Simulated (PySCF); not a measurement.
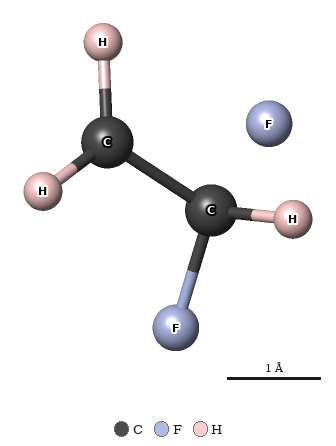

The structure (ball-and-stick view, seen at a tilt). Sticks are drawn by distance; a stretched bond gets none, so the picture shows separate pieces.

## Single-point calculation of C2H3F2

System: C2H3F2, multiplicity 2.
Method: B2PLYP/def2-SVPD, UKS (PySCF 2.14.0).

A bond length was changed on purpose from its optimised value.

The input (job.py):
```python
from pyscf import gto, dft, mp

mol = gto.M(
    atom='''
C       -0.170688       1.234770       0.339615
C        0.646112       0.008570       0.355215
F        0.797212      -0.452730       1.627515
F       -0.245800      -1.466400      -0.738900
H       -0.760088       1.469670      -0.534985
H       -0.078688       1.943370       1.150115
H        1.657012       0.144770      -0.056185
''',
    spin=1,
    basis='def2-svpd',
    verbose=3,
    max_memory=1860,
)

calc0 = dft.UKS(mol)
calc0.xc = '0.53*HF + 0.47*B88, 0.73*LYP'
calc0.conv_tol = 1e-10
calc0.grids.level = 5
calc0.kernel()
if not calc0.converged:
    calc0 = calc0.newton().run(calc0.mo_coeff, calc0.mo_occ)

pt = mp.MP2(calc0, frozen=4).run()
energy = calc0.e_tot + 0.27 * pt.e_corr
print('PT2 part  %.8f' % (0.27 * pt.e_corr))
print('E(%s) = %.9f' % ('B2PLYP', energy))
```

Hardware: 1 thread of Arm Neoverse V1, 24 GiB of memory available, shared host.

Launch command:
```bash
OMP_NUM_THREADS=1 python job.py
```

The program's output:
```
[file] SyntaxWarning: invalid escape sequence '\W'
  S = {(paw_set(r)[0], bool(re.search(r"spin_orbit\W+true|paw_fr", str((r.get("files") or {}).get("input") or "")) or re.search("(?i)spin.orbit\W+(value\W+)?(true|yes)|value\W+spin-orbit", json.dumps(r.get("inputs"), default=str)))) for r in records}

WARN: HOMO -0.198680629439924 >= LUMO -0.198680629439925

converged SCF energy = -276.899989059744  <S^2> = 0.89253644  2S+1 = 2.1377899
E(UMP2) = -277.715500626598  E_corr = -0.815511566854916
E(SCS-UMP2) = -277.692491965509  E_corr = -0.792502905765328
PT2 part  -0.22018812
E(B2PLYP) = -277.120177183
```

Results in brief:

| quantity | value |
| --- | --- |
| outcome | converged |
| total energy | −277.120177 hartree |
| SCF energy | −276.899989 hartree |
| basis functions | 110 |
| ⟨S²⟩ | 0.893 |
| dipole moment | 4.69 D |
| wall time | 74 s |
| peak memory | 0.59 GiB |

Further notes kept with the run: spin contamination. ⟨S²⟩ is 0.89 against 0.75 for a pure state: the solution is spin-contaminated.
